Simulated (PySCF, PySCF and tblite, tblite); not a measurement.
# C₇H₁₂F₂: a path driven as ring inversion, and NMR exchange, part 2 of 3

PySCF and tblite. Atoms count from 0. Earlier steps stand in the parts before.

## (13) Saddle search, leg 4

Job settings and geometry (Å):

```
{"job": {"xc": "GFN2-xTB", "basis": "xTB", "kind": "saddle"}, "charge": 0, "multiplicity": 1}
F     -0.516213     1.017355    -1.792278
C     -0.845877     1.194515    -0.480259
F     -1.689058     2.286619    -0.503836
C      0.377671     1.597851     0.337333
C      1.590540     0.686303     0.178931
C      1.331654    -0.771698     0.546921
C      0.402222    -1.474680    -0.443804
C     -1.079716    -1.386876    -0.085761
C     -1.672506     0.026901     0.053991
H      0.067956     1.643601     1.382685
H      0.650206     2.608105     0.019935
H      2.381235     1.080730     0.820857
H      1.946612     0.736224    -0.852216
H      0.915195    -0.835243     1.555239
H      2.293399    -1.288453     0.556303
H      0.564001    -1.068639    -1.442332
H      0.656957    -2.536542    -0.482270
H     -1.634343    -1.924019    -0.856775
H     -1.239496    -1.917172     0.855480
H     -1.871603     0.255803     1.102583
H     -2.628836     0.069315    -0.470726
```

The program printed:

```text
step      E/eV     max force
  0    -832.66099   0.0451
  1    -832.66062   0.0611
  2    -832.66010   0.1043
  3    -832.66064   0.0153
  4    -832.66068   0.0073
  5    -832.66066   0.0042
  6    -832.66066   0.0000
lowest wavenumbers (cm-1): -99.2 133.4 204.8 241.3 270.3 352.5
```

Point group C1; 1 imaginary mode, 99i cm⁻¹, carried by C7, C8, H17, H18. Steps downhill from it reached both ends.

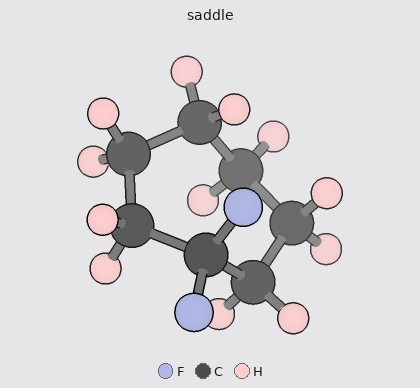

The saddle point.

## (14) Shieldings, start: PBE/pcSseg-1

Job settings and geometry (Å):

```
{"job": {"kind": "nmr", "xc": "PBE", "basis": "pcSseg-1", "pop": false}, "charge": 0, "multiplicity": 1}
F     -1.817620     1.642204    -1.324498
C     -1.187085     1.230853    -0.175324
F     -1.728168     2.033332     0.799677
C      0.297350     1.548180    -0.315147
C      1.208002     0.792770     0.651609
C      1.622400    -0.583246     0.131881
C      0.520920    -1.638539     0.183839
C     -0.747911    -1.269330    -0.583613
C     -1.588319    -0.208591     0.125654
H      0.396427     2.625286    -0.160870
H      0.586758     1.335573    -1.345702
H      0.725135     0.701199     1.625620
H      2.113018     1.387197     0.791980
H      2.463487    -0.942388     0.729456
H      1.975206    -0.479580    -0.897001
H      0.921278    -2.566478    -0.231095
H      0.257737    -1.835204     1.225905
H     -0.498311    -0.935526    -1.591845
H     -1.358018    -2.169564    -0.680831
H     -1.534304    -0.349090     1.206524
H     -2.636902    -0.302115    -0.166688
```

The program printed:

```text
coarse grid: 17216 points
cycle   1  E = -472.8015756260  dE =  8.181e-01  |g| = 8.844e-01  |ddm| = 4.013e+00
cycle   2  E = -472.5220215834  dE =  2.796e-01  |g| = 1.513e+00  |ddm| = 1.802e+00
cycle   3  E = -472.9620899757  dE = -4.401e-01  |g| = 1.199e-01  |ddm| = 1.148e+00
cycle   4  E = -472.9645402932  dE = -2.450e-03  |g| = 5.940e-02  |ddm| = 1.328e-01
cycle   5  E = -472.9652406188  dE = -7.003e-04  |g| = 1.396e-02  |ddm| = 5.855e-02
cycle   6  E = -472.9652802701  dE = -3.965e-05  |g| = 4.194e-03  |ddm| = 1.813e-02
cycle   7  E = -472.9652835441  dE = -3.274e-06  |g| = 9.303e-04  |ddm| = 4.444e-03
final grid: 166128 points
cycle   8  E = -473.0624208769  dE = -1.251e-04  |g| = 1.871e-02  |ddm| = 6.685e-02
cycle   9  E = -473.0622479628  dE =  1.729e-04  |g| = 3.420e-02  |ddm| = 4.115e-02
cycle  10  E = -473.0625018685  dE = -2.539e-04  |g| = 3.323e-03  |ddm| = 2.791e-02
cycle  11  E = -473.0625037080  dE = -1.840e-06  |g| = 8.834e-04  |ddm| = 3.477e-03
cycle  12  E = -473.0625038506  dE = -1.425e-07  |g| = 1.374e-04  |ddm| = 8.227e-04
cycle  13  E = -473.0625038542  dE = -3.663e-09  |g| = 4.479e-05  |ddm| = 1.592e-04
cycle  14  E = -473.0625038547  dE = -4.087e-10  |g| = 1.370e-05  |ddm| = 5.506e-05
converged SCF energy = -473.0625038547

GIAO shielding tensors (ppm)
atom      isotropic    diamagn.    paramagn.     s11        s22        s33       span
  0 F      257.264     473.759    -216.495    167.429    275.247    329.116    161.686
  1 C       43.335     244.234    -200.899     34.343     40.106     55.556     21.213
  2 F      257.209     473.752    -216.543    167.559    275.044    329.024    161.465
  3 C      137.224     250.282    -113.057    122.927    132.559    156.187     33.260
  4 C      154.553     248.197     -93.644    149.033    151.568    163.059     14.027
  5 C      144.025     246.866    -102.841    136.070    145.616    150.390     14.320
  6 C      144.025     246.867    -102.842    136.045    145.642    150.387     14.342
  7 C      154.561     248.202     -93.641    149.044    151.553    163.084     14.039
  8 C      137.234     250.285    -113.051    122.918    132.602    156.182     33.263
  9 H       29.128      29.399      -0.271     24.802     28.781     33.801      8.998
 10 H       29.669      31.785      -2.116     27.166     29.259     32.582      5.415
 11 H       30.221      31.555      -1.334     27.466     29.069     34.128      6.662
 12 H       29.785      29.526       0.259     23.757     28.777     36.819     13.062
 13 H       29.519      29.369       0.150     24.436     28.171     35.950     11.514
 14 H       30.383      30.967      -0.584     26.732     28.864     35.553      8.822
 15 H       29.520      29.370       0.150     24.439     28.169     35.952     11.512
 16 H       30.383      30.966      -0.583     26.733     28.863     35.553      8.820
 17 H       30.221      31.557      -1.335     27.465     29.075     34.124      6.660
 18 H       29.784      29.529       0.256     23.758     28.776     36.818     13.060
 19 H       29.672      31.791      -2.119     27.176     29.261     32.579      5.403
 20 H       29.131      29.402      -0.271     24.806     28.780     33.806      9.000
```

Run time: 44 s. Hardware: 1 thread of Arm Neoverse V2, shared host; peak memory 0.74 GiB.

This run: HOMO -7.33 eV, LUMO 0.43 eV; dipole 2.48 D.

## (15) Shieldings, saddle of leg 4: PBE/pcSseg-1

Job settings and geometry (Å):

```
{"job": {"kind": "nmr", "xc": "PBE", "basis": "pcSseg-1", "pop": false}, "charge": 0, "multiplicity": 1}
F     -0.478736     1.049230    -1.783185
C     -0.839392     1.206302    -0.476303
F     -1.674090     2.304711    -0.501923
C      0.370047     1.579690     0.376348
C      1.589038     0.689667     0.161507
C      1.354226    -0.772527     0.527527
C      0.398764    -1.481391    -0.433609
C     -1.077087    -1.375250    -0.052045
C     -1.690184     0.036419     0.008807
H      0.059705     1.557934     1.422315
H      0.631732     2.609849     0.121494
H      2.402157     1.086779     0.772764
H      1.898455     0.751882    -0.883734
H      0.973828    -0.843555     1.548957
H      2.319782    -1.282084     0.500955
H      0.550811    -1.100709    -1.443892
H      0.641619    -2.546675    -0.450729
H     -1.640994    -1.964534    -0.777125
H     -1.213125    -1.850725     0.921578
H     -1.974617     0.284607     1.032867
H     -2.601938     0.060382    -0.592574
```

The program printed:

```text
coarse grid: 17216 points
cycle   1  E = -472.8010836935  dE =  8.161e-01  |g| = 8.772e-01  |ddm| = 4.021e+00
cycle   2  E = -472.5307804575  dE =  2.703e-01  |g| = 1.492e+00  |ddm| = 1.820e+00
cycle   3  E = -472.9598588443  dE = -4.291e-01  |g| = 1.216e-01  |ddm| = 1.161e+00
cycle   4  E = -472.9622976379  dE = -2.439e-03  |g| = 6.149e-02  |ddm| = 1.350e-01
cycle   5  E = -472.9630264232  dE = -7.288e-04  |g| = 1.269e-02  |ddm| = 5.872e-02
cycle   6  E = -472.9630588186  dE = -3.240e-05  |g| = 3.606e-03  |ddm| = 1.599e-02
cycle   7  E = -472.9630613003  dE = -2.482e-06  |g| = 9.316e-04  |ddm| = 3.922e-03
final grid: 166128 points
cycle   8  E = -473.0593581893  dE = -9.867e-05  |g| = 1.768e-02  |ddm| = 5.529e-02
cycle   9  E = -473.0591956687  dE =  1.625e-04  |g| = 3.287e-02  |ddm| = 4.030e-02
cycle  10  E = -473.0594306302  dE = -2.350e-04  |g| = 3.077e-03  |ddm| = 2.732e-02
cycle  11  E = -473.0594321367  dE = -1.506e-06  |g| = 8.465e-04  |ddm| = 3.100e-03
cycle  12  E = -473.0594322613  dE = -1.245e-07  |g| = 1.258e-04  |ddm| = 7.439e-04
cycle  13  E = -473.0594322636  dE = -2.331e-09  |g| = 6.162e-05  |ddm| = 1.463e-04
cycle  14  E = -473.0594322642  dE = -6.061e-10  |g| = 1.634e-05  |ddm| = 6.086e-05
converged SCF energy = -473.0594322642

GIAO shielding tensors (ppm)
atom      isotropic    diamagn.    paramagn.     s11        s22        s33       span
  0 F      276.057     477.053    -200.996    174.028    285.783    368.362    194.334
  1 C       46.194     241.892    -195.699     33.596     39.093     65.892     32.297
  2 F      246.015     472.470    -226.456    160.221    255.242    322.581    162.361
  3 C      136.217     250.165    -113.949    120.317    134.603    153.729     33.412
  4 C      153.006     247.783     -94.777    141.309    154.871    162.837     21.527
  5 C      146.896     247.468    -100.572    140.162    147.479    153.048     12.886
  6 C      150.124     247.560     -97.436    142.445    143.870    164.056     21.611
  7 C      156.547     246.548     -90.001    148.623    154.221    166.796     18.173
  8 C      143.000     248.673    -105.673    119.468    141.801    167.732     48.264
  9 H       29.933      31.414      -1.481     26.877     28.752     34.170      7.292
 10 H       29.130      29.450      -0.321     24.481     28.725     34.182      9.701
 11 H       29.917      29.321       0.596     24.701     28.243     36.807     12.106
 12 H       30.009      31.011      -1.003     26.641     28.465     34.920      8.279
 13 H       30.677      31.552      -0.875     27.644     29.084     35.303      7.659
 14 H       29.499      29.733      -0.234     23.909     28.407     36.179     12.270
 15 H       29.876      31.511      -1.635     27.269     29.090     33.268      5.999
 16 H       29.740      29.647       0.093     23.893     28.629     36.698     12.805
 17 H       29.688      29.334       0.354     24.278     28.451     36.335     12.057
 18 H       30.149      30.240      -0.092     25.532     28.786     36.127     10.595
 19 H       29.675      30.852      -1.177     25.818     29.156     34.050      8.231
 20 H       29.190      29.363      -0.173     24.291     29.328     33.952      9.660
```

It took 54 s on 1 thread of Arm Neoverse V2, shared host; peak memory 0.75 GiB.

In short: HOMO -7.35 eV, LUMO 0.24 eV; dipole 2.25 D.

Orbitals, density, ELF and potential are computed afterwards from the orbital file.

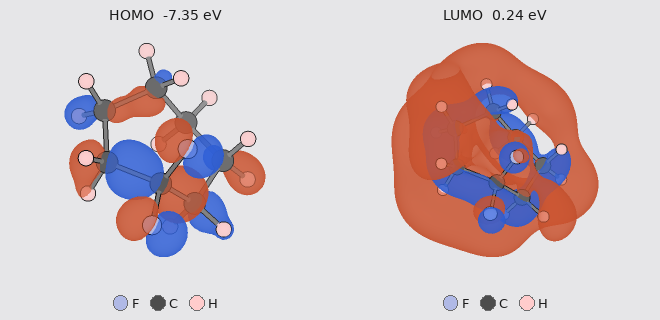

PBE/pcSseg-1 orbitals near the gap, drawn at the value that encloses 70 % of each; the two colours are the two signs.

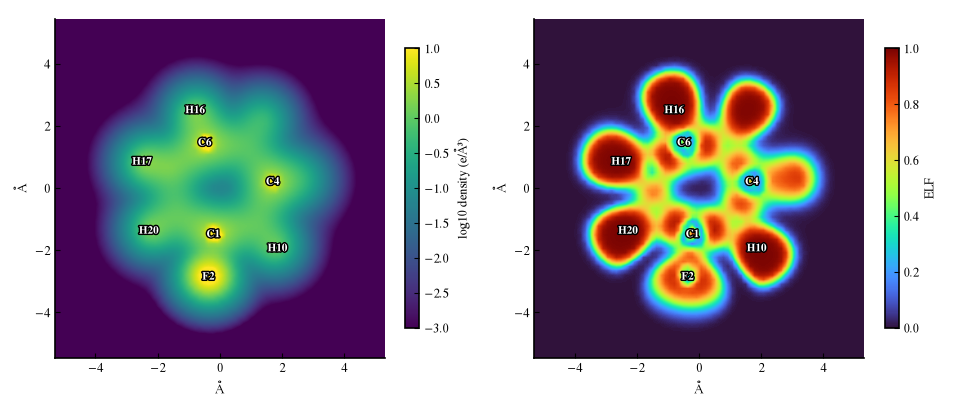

Density (left) and ELF (right) in a plane through or near 8 of the atoms.

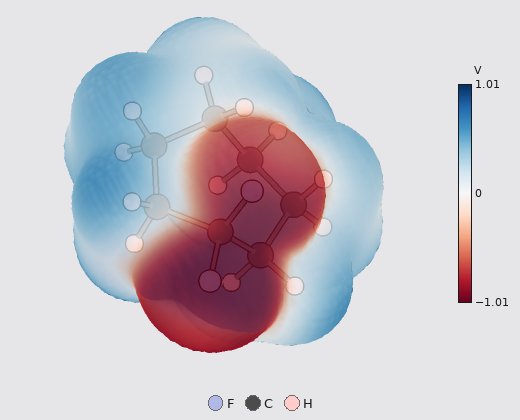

Electrostatic potential on the surface of density 0.002 e/bohr³; red is low, blue high. It runs from -1.01 V near F2 to 0.82 V near H9.

## (16) Single-point energy, saddle of leg 1: PBE/pcSseg-1

Job settings and geometry (Å):

```
{"job": {"kind": "sp", "xc": "PBE", "basis": "pcSseg-1", "pop": false}, "charge": 0, "multiplicity": 1}
F     -0.542331     1.010664    -1.787350
C     -0.939839     1.125450    -0.486750
F     -1.878560     2.136023    -0.524543
C      0.195508     1.632189     0.397557
C      1.485216     0.792854     0.467218
C      1.471792    -0.569620    -0.224551
C      0.439294    -1.551907     0.330660
C     -0.920168    -1.434174    -0.351307
C     -1.658895    -0.140253    -0.028344
H     -0.237142     1.749351     1.392790
H      0.435203     2.633362     0.031609
H      1.738922     0.639589     1.518338
H      2.297041     1.371939     0.023628
H      2.469520    -0.996053    -0.094925
H      1.313231    -0.442293    -1.295698
H      0.803979    -2.569309     0.173872
H      0.328877    -1.405298     1.407424
H     -0.786343    -1.510222    -1.432257
H     -1.553455    -2.265947    -0.035721
H     -1.830694    -0.055373     1.045959
H     -2.631158    -0.150972    -0.527610
```

The program printed:

```text
coarse grid: 17216 points
cycle   1  E = -472.8008859069  dE =  8.148e-01  |g| = 8.772e-01  |ddm| = 4.020e+00
cycle   2  E = -472.5304784057  dE =  2.704e-01  |g| = 1.492e+00  |ddm| = 1.819e+00
cycle   3  E = -472.9598113920  dE = -4.293e-01  |g| = 1.215e-01  |ddm| = 1.160e+00
cycle   4  E = -472.9622429311  dE = -2.432e-03  |g| = 6.142e-02  |ddm| = 1.348e-01
cycle   5  E = -472.9629693083  dE = -7.264e-04  |g| = 1.270e-02  |ddm| = 5.852e-02
cycle   6  E = -472.9630017343  dE = -3.243e-05  |g| = 3.601e-03  |ddm| = 1.596e-02
cycle   7  E = -472.9630042070  dE = -2.473e-06  |g| = 9.301e-04  |ddm| = 3.916e-03
final grid: 166128 points
cycle   8  E = -473.0593069744  dE = -1.013e-04  |g| = 1.872e-02  |ddm| = 6.156e-02
cycle   9  E = -473.0591243652  dE =  1.826e-04  |g| = 3.494e-02  |ddm| = 4.265e-02
cycle  10  E = -473.0593873637  dE = -2.630e-04  |g| = 3.201e-03  |ddm| = 2.896e-02
cycle  11  E = -473.0593890170  dE = -1.653e-06  |g| = 8.687e-04  |ddm| = 3.215e-03
cycle  12  E = -473.0593891518  dE = -1.348e-07  |g| = 1.311e-04  |ddm| = 7.923e-04
cycle  13  E = -473.0593891542  dE = -2.441e-09  |g| = 6.556e-05  |ddm| = 1.479e-04
cycle  14  E = -473.0593891549  dE = -6.713e-10  |g| = 1.656e-05  |ddm| = 6.398e-05
converged SCF energy = -473.0593891549
```

Run time: 32 s. Hardware: 1 thread of Arm Neoverse V2, shared host; peak memory 0.53 GiB.

Key values: HOMO -7.35 eV, LUMO 0.24 eV; dipole 2.25 D.

Single-point energy, minimum 1: PBE/pcSseg-1:

Job settings and geometry (Å):

```
{"job": {"kind": "sp", "xc": "PBE", "basis": "pcSseg-1", "pop": false}, "charge": 0, "multiplicity": 1}
F     -0.431682     1.131625    -1.731905
C     -0.922767     1.155701    -0.459295
F     -1.823082     2.198654    -0.474479
C      0.171257     1.497172     0.550030
C      1.532150     0.850732     0.276859
C      1.490575    -0.605255    -0.197970
C      0.398100    -1.466817     0.439749
C     -0.917596    -1.409102    -0.337113
C     -1.709455    -0.116629    -0.159280
H     -0.197596     1.212820     1.536152
H      0.293722     2.582780     0.545418
H      2.109335     0.916936     1.201493
H      2.058046     1.435614    -0.479500
H      2.467289    -1.046778     0.010201
H      1.355209    -0.625624    -1.280440
H      0.734601    -2.505799     0.439648
H      0.239314    -1.177186     1.479646
H     -0.702929    -1.551460    -1.398271
H     -1.560591    -2.232125    -0.018073
H     -2.079039    -0.031271     0.864419
H     -2.573580    -0.130729    -0.828136
```

The program printed:

```text
coarse grid: 17216 points
cycle   1  E = -472.8033434597  dE =  8.165e-01  |g| = 8.756e-01  |ddm| = 4.024e+00
cycle   2  E = -472.5351359454  dE =  2.682e-01  |g| = 1.487e+00  |ddm| = 1.818e+00
cycle   3  E = -472.9618129090  dE = -4.267e-01  |g| = 1.206e-01  |ddm| = 1.159e+00
cycle   4  E = -472.9642176567  dE = -2.405e-03  |g| = 6.068e-02  |ddm| = 1.338e-01
cycle   5  E = -472.9649231031  dE = -7.054e-04  |g| = 1.271e-02  |ddm| = 5.788e-02
cycle   6  E = -472.9649555763  dE = -3.247e-05  |g| = 3.601e-03  |ddm| = 1.617e-02
cycle   7  E = -472.9649580725  dE = -2.496e-06  |g| = 9.313e-04  |ddm| = 3.917e-03
final grid: 166128 points
cycle   8  E = -473.0599800411  dE = -1.249e-04  |g| = 1.887e-02  |ddm| = 6.805e-02
cycle   9  E = -473.0598023991  dE =  1.776e-04  |g| = 3.492e-02  |ddm| = 4.187e-02
cycle  10  E = -473.0600603813  dE = -2.580e-04  |g| = 3.227e-03  |ddm| = 2.845e-02
cycle  11  E = -473.0600621206  dE = -1.739e-06  |g| = 9.004e-04  |ddm| = 3.393e-03
cycle  12  E = -473.0600622684  dE = -1.478e-07  |g| = 1.296e-04  |ddm| = 8.123e-04
cycle  13  E = -473.0600622710  dE = -2.566e-09  |g| = 6.245e-05  |ddm| = 1.524e-04
cycle  14  E = -473.0600622716  dE = -6.115e-10  |g| = 1.954e-05  |ddm| = 6.448e-05
converged SCF energy = -473.0600622716
```

Wall time 33 s (1 thread of Arm Neoverse V2, shared host); peak memory 0.52 GiB.

In short: HOMO -7.31 eV, LUMO 0.28 eV; dipole 2.28 D.

## (17) Single-point energy, minimum 2: PBE/pcSseg-1

Job settings and geometry (Å):

```
{"job": {"kind": "sp", "xc": "PBE", "basis": "pcSseg-1", "pop": false}, "charge": 0, "multiplicity": 1}
F     -0.922388     1.707236    -1.505391
C     -1.057980     1.286387    -0.208098
F     -1.958088     2.174347     0.333299
C      0.273914     1.457731     0.514392
C      1.416078     0.720677    -0.185262
C      1.602535    -0.728772     0.268571
C      0.306348    -1.522593     0.459564
C     -0.771445    -1.239818    -0.589169
C     -1.699608    -0.094680    -0.189986
H      0.159030     1.127877     1.546583
H      0.480339     2.530677     0.522791
H      2.348120     1.255885     0.004210
H      1.243678     0.757761    -1.261809
H      2.150056    -0.742073     1.213617
H      2.226373    -1.231836    -0.473203
H      0.560090    -2.584165     0.435718
H     -0.108919    -1.320046     1.448909
H     -0.315766    -1.030899    -1.557427
H     -1.392913    -2.129840    -0.705945
H     -2.085606    -0.260548     0.818146
H     -2.551838    -0.053678    -0.872973
```

The program printed:

```text
coarse grid: 17216 points
cycle   1  E = -472.8037545838  dE =  8.162e-01  |g| = 8.781e-01  |ddm| = 4.020e+00
cycle   2  E = -472.5316846158  dE =  2.721e-01  |g| = 1.496e+00  |ddm| = 1.794e+00
cycle   3  E = -472.9622436010  dE = -4.306e-01  |g| = 1.205e-01  |ddm| = 1.147e+00
cycle   4  E = -472.9646748318  dE = -2.431e-03  |g| = 6.028e-02  |ddm| = 1.335e-01
cycle   5  E = -472.9653792051  dE = -7.044e-04  |g| = 1.319e-02  |ddm| = 5.811e-02
cycle   6  E = -472.9654135082  dE = -3.430e-05  |g| = 4.118e-03  |ddm| = 1.701e-02
cycle   7  E = -472.9654167613  dE = -3.253e-06  |g| = 9.031e-04  |ddm| = 4.286e-03
final grid: 166128 points
cycle   8  E = -473.0614599608  dE = -1.263e-04  |g| = 1.816e-02  |ddm| = 6.640e-02
cycle   9  E = -473.0612946032  dE =  1.654e-04  |g| = 3.330e-02  |ddm| = 4.053e-02
cycle  10  E = -473.0615361309  dE = -2.415e-04  |g| = 3.261e-03  |ddm| = 2.771e-02
cycle  11  E = -473.0615378550  dE = -1.724e-06  |g| = 8.849e-04  |ddm| = 3.379e-03
cycle  12  E = -473.0615379960  dE = -1.410e-07  |g| = 1.364e-04  |ddm| = 8.252e-04
cycle  13  E = -473.0615379993  dE = -3.237e-09  |g| = 5.677e-05  |ddm| = 1.613e-04
cycle  14  E = -473.0615379998  dE = -5.398e-10  |g| = 1.864e-05  |ddm| = 6.080e-05
converged SCF energy = -473.0615379998
```

It took 32 s on 1 thread of Arm Neoverse V2, shared host; peak memory 0.52 GiB.

This run: HOMO -7.31 eV, LUMO 0.32 eV; dipole 2.37 D.

**Single-point energy, saddle of leg 3: PBE/pcSseg-1**

Job settings and geometry (Å):

```
{"job": {"kind": "sp", "xc": "PBE", "basis": "pcSseg-1", "pop": false}, "charge": 0, "multiplicity": 1}
F     -0.813110     1.159911    -1.714228
C     -0.937044     1.246159    -0.356426
F     -1.836666     2.272418    -0.171340
C      0.385402     1.675445     0.262676
C      1.515838     0.676660     0.041551
C      1.263252    -0.701933     0.654531
C      0.459882    -1.635918    -0.250940
C     -1.037778    -1.318110    -0.434592
C     -1.555289    -0.031117     0.205871
H      0.212426     1.831082     1.329404
H      0.655369     2.637045    -0.180607
H      2.418095     1.104339     0.483430
H      1.692771     0.567316    -1.030158
H      0.783309    -0.598727     1.628781
H      2.231916    -1.178285     0.823912
H      0.943823    -1.640055    -1.229364
H      0.549609    -2.647441     0.150202
H     -1.263536    -1.275502    -1.500914
H     -1.629593    -2.133293    -0.014440
H     -1.408178    -0.037628     1.285632
H     -2.630498     0.027632     0.017019
```

The program printed:

```text
coarse grid: 17216 points
cycle   1  E = -472.8026029929  dE =  8.123e-01  |g| = 8.758e-01  |ddm| = 4.031e+00
cycle   2  E = -472.5352425152  dE =  2.674e-01  |g| = 1.487e+00  |ddm| = 1.815e+00
cycle   3  E = -472.9608175055  dE = -4.256e-01  |g| = 1.216e-01  |ddm| = 1.157e+00
cycle   4  E = -472.9632810989  dE = -2.464e-03  |g| = 6.050e-02  |ddm| = 1.346e-01
cycle   5  E = -472.9639849179  dE = -7.038e-04  |g| = 1.279e-02  |ddm| = 5.776e-02
cycle   6  E = -472.9640174465  dE = -3.253e-05  |g| = 3.815e-03  |ddm| = 1.632e-02
cycle   7  E = -472.9640202626  dE = -2.816e-06  |g| = 9.082e-04  |ddm| = 4.064e-03
final grid: 166128 points
cycle   8  E = -473.0598482074  dE = -1.337e-04  |g| = 1.892e-02  |ddm| = 7.039e-02
cycle   9  E = -473.0596733088  dE =  1.749e-04  |g| = 3.433e-02  |ddm| = 4.218e-02
cycle  10  E = -473.0599313351  dE = -2.580e-04  |g| = 3.541e-03  |ddm| = 2.855e-02
cycle  11  E = -473.0599333805  dE = -2.045e-06  |g| = 9.104e-04  |ddm| = 3.712e-03
cycle  12  E = -473.0599335269  dE = -1.464e-07  |g| = 1.460e-04  |ddm| = 8.597e-04
cycle  13  E = -473.0599335304  dE = -3.492e-09  |g| = 6.509e-05  |ddm| = 1.729e-04
cycle  14  E = -473.0599335311  dE = -7.223e-10  |g| = 1.961e-05  |ddm| = 6.859e-05
converged SCF energy = -473.0599335311
```

It took 32 s on 1 thread of Arm Neoverse V2, shared host; peak memory 0.53 GiB.

In short: HOMO -7.32 eV, LUMO 0.29 eV; dipole 2.33 D.

(Part 2 of 3 ends here.)
